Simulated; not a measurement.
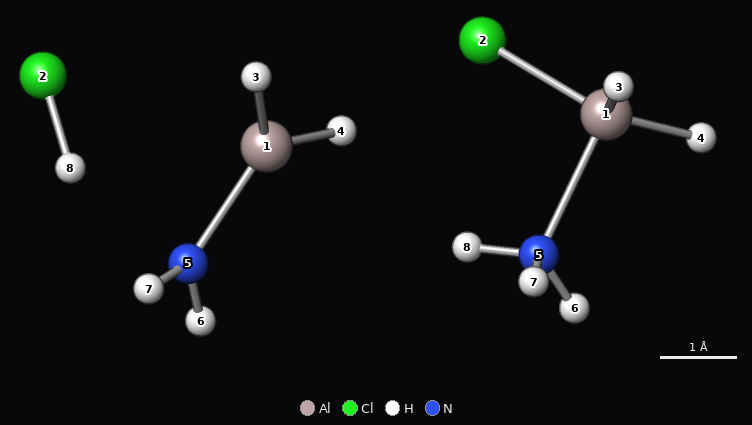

Two geometries of AlNH$_{5}$Cl, drawn at one scale. One is the start of a relaxation, the other its converged end. The picture is a ball-and-stick view, seen at a tilt.

All numbers below come from RKS B3LYP/def2-SVP. (no spin polarisation; force threshold 0.03 eV/Å; at most 50 steps)

Question: Which of the two is the end point?

Answer: The right one is the relaxed one. The run was meant to prepare an end point of a later path (reaction) calculation, from a guessed geometry; whether the relaxed structure still is that end point isn't judged here. After 15 geometry steps the energy has fallen by 188.1 kJ/mol. Largest force component: 1.3 eV/Å at the start, 0.0085 eV/Å at the end. The atom that moves furthest after the best rigid fit is H8 (1.19 Å). By element the largest moves are H 1.19 Å, Cl 0.97 Å, Al 0.71 Å, N 0.39 Å. Among the contacts that change: Cl2–H8 1.341 → 2.863 Å, Al1–Cl2 3.428 → 2.170 Å, N5–H8 2.252 → 1.025 Å, Al1–N5 1.876 → 2.077 Å. New bonds form, among them: Al1–Cl2 (3.43 → 2.17 Å), N5–H8 (2.25 → 1.02 Å). Bonds break, among them: Cl2–H8 (1.34 → 2.86 Å). Bond angles that change, for instance: H3–Al1–N5 116.9° → 101.4°, H4–Al1–N5 116.5° → 101.6°, Al1–N5–H6 123.1° → 113.1°.

Limits of the set-up: the start holds two separate molecules, 2.3 Å apart at their closest, whose relative position is a soft coordinate and is computed without a dispersion correction.

The B3LYP/def2-SVP relaxation behind this (8 atoms in its input) took 39 s of wall time on one thread of Arm Neoverse V2, with a peak memory of 0.16 GiB. Launch command: `dft run input.yaml --threads 1 --pin off --max-ram 2048MiB --backend cpu --events-out ev --progress --plain --runs-dir out`. The host was shared, and the program was a development build.
